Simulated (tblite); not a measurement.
Run report: CNO (charge +1), geometry relaxation

The run: geometry relaxation of CNO, charge +1. Method and program: GFN2-xTB geometry optimisation, gas phase (tblite 0.8.0).

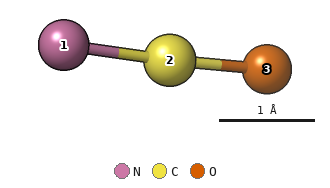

*The structure as given in the input (ball-and-stick view, seen at a tilt; atoms are numbered from 1 in the order of the input).*

### Input
```
{"job": {"kind": "relax", "xc": "GFN2-xTB", "basis": "xTB"}, "charge": 1, "multiplicity": 1}
N      1.231100     0.172800    -0.017500
C     -0.019000     0.108700    -0.031000
O     -1.162000     0.016900    -0.000800
```

The first line tells a small driver script what to run in tblite; the rest is the geometry in Å.

Machine: 1 CPU thread, shared host.

Launched with:
```bash
OMP_NUM_THREADS=1 python <driver script> task.json out
```

### Output
```
step      E/eV     max force
  0    -227.50561    1.690
  1    -227.48011    3.278
  2    -227.52031    0.238
  3    -227.52069    0.093
  4    -227.52101    0.123
  5    -227.52144    0.168
  6    -227.52166    0.098
  7    -227.52170    0.023
  8    -227.52170    0.002
```

### Trajectory as extended XYZ (Å, eV, eV/Å), 9 frames, from step=0 to step=8
```
3
Properties=species:S:1:pos:R:3:forces:R:3 step=0 energy=-227.50561
N     1.2311    0.1728   -0.0175   -0.3700   0.0120  -0.0450
C    -0.0190    0.1087   -0.0310   -1.3090  -0.1820   0.1330
O    -1.1620    0.0169   -0.0008    1.6790   0.1690  -0.0890
3
Properties=species:S:1:pos:R:3:forces:R:3 step=1 energy=-227.48011
N     1.2259    0.1730   -0.0181   -0.3480   0.0140  -0.0450
C    -0.0377    0.1061   -0.0291    3.2730   0.1790   0.0210
O    -1.1381    0.0194   -0.0021   -2.9250  -0.1930   0.0240
3
Properties=species:S:1:pos:R:3:forces:R:3 step=2 energy=-227.52031
N     1.2239    0.1731   -0.0183    0.0590   0.0320  -0.0370
C    -0.0226    0.1068   -0.0289   -0.2100  -0.0760   0.0810
O    -1.1512    0.0185   -0.0020    0.1500   0.0440  -0.0450
3
Properties=species:S:1:pos:R:3:forces:R:3 step=3 energy=-227.52069
N     1.2245    0.1735   -0.0189   -0.0050   0.0260  -0.0340
C    -0.0236    0.1059   -0.0278   -0.0130  -0.0570   0.0720
O    -1.1508    0.0190   -0.0026    0.0180   0.0310  -0.0380
3
Properties=species:S:1:pos:R:3:forces:R:3 step=4 energy=-227.52101
N     1.2246    0.1743   -0.0199   -0.0220   0.0200  -0.0280
C    -0.0240    0.1041   -0.0256    0.1020  -0.0380   0.0570
O    -1.1505    0.0200   -0.0038   -0.0800   0.0180  -0.0290
3
Properties=species:S:1:pos:R:3:forces:R:3 step=5 energy=-227.52144
N     1.2247    0.1761   -0.0222   -0.0380   0.0080  -0.0140
C    -0.0241    0.1004   -0.0208    0.1650  -0.0110   0.0270
O    -1.1506    0.0219   -0.0063   -0.1270   0.0030  -0.0130
3
Properties=species:S:1:pos:R:3:forces:R:3 step=6 energy=-227.52166
N     1.2245    0.1776   -0.0241   -0.0230   0.0000  -0.0020
C    -0.0235    0.0974   -0.0168    0.0980   0.0030   0.0030
O    -1.1509    0.0235   -0.0084   -0.0750  -0.0030  -0.0010
3
Properties=species:S:1:pos:R:3:forces:R:3 step=7 energy=-227.52170
N     1.2244    0.1778   -0.0245   -0.0040  -0.0010   0.0010
C    -0.0231    0.0967   -0.0159    0.0230   0.0030  -0.0020
O    -1.1512    0.0239   -0.0089   -0.0190  -0.0020   0.0010
3
Properties=species:S:1:pos:R:3:forces:R:3 step=8 energy=-227.52170
N     1.2243    0.1778   -0.0244    0.0000   0.0000   0.0000
C    -0.0230    0.0968   -0.0161    0.0020   0.0000   0.0000
O    -1.1512    0.0238   -0.0088   -0.0020   0.0000   0.0000
```

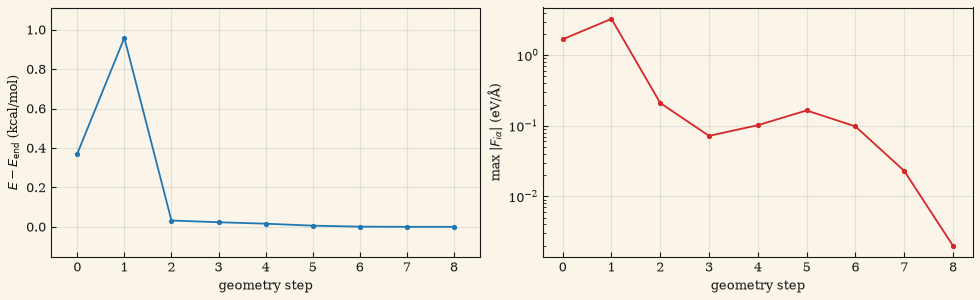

*Progress of the relaxation, step by step (steps are counted from 0).*

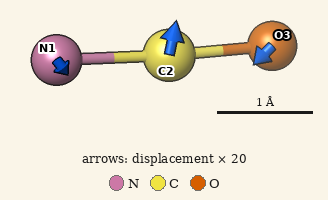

*The starting structure with the displacements as blue arrows, magnified 20 times (ball-and-stick view, seen at a tilt). The two geometries are laid on each other by the best rigid fit.*

The largest move after the best rigid fit is that of C2, 0.019 Å. Largest moves by element: C 0.019 Å, O 0.015 Å, N 0.011 Å. Distances before and after: C2–O3 1.147 → 1.131 Å. Among the angles that change: N1–C2–O3 177.3° → 180.0°. Over 8 geometry steps the energy falls by 0.37 kcal/mol. The largest force component goes from 1.7 to 0.002 eV/Å. (Atoms are counted from 1 in the order of the input.)

### Results in brief

| quantity | value |
| --- | --- |
| outcome | converged |
| total energy | −227.5217 eV |
| peak memory | 0.36 GiB |

The GFN2-xTB geometry optimisation behind this (3 atoms in its input) took 0.02 s of wall time on one thread of Arm Neoverse V1. The machine was shared with other jobs, which can slow a run.
